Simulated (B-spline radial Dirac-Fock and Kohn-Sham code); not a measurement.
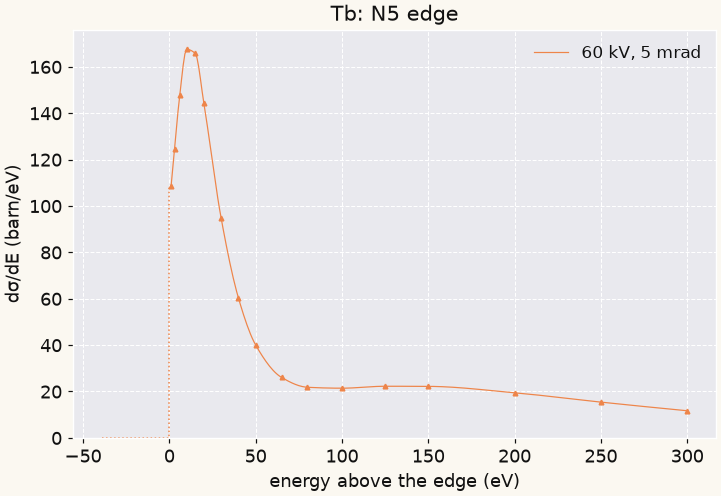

Figure. Energy-differential cross section of an inner-shell edge in electron energy loss, for the beam voltage and collection angle in the key. The figure is for neutral terbium, N5 (4d5/2) edge at 150.5 eV. Level of theory: the first Born approximation on oscillator strengths in a Dirac–Hartree–Slater potential with a Latter tail, continuum alone (no white lines or fine structure); calculated with a B-spline radial code.

The spectrum shows a delayed maximum about 10 eV above the edge: 110 b/eV just above threshold, 170 b/eV at most and 12 b/eV 300 eV higher, for 60 kV, 5 mrad. Integrated over the first 100 eV that is 6710 b.
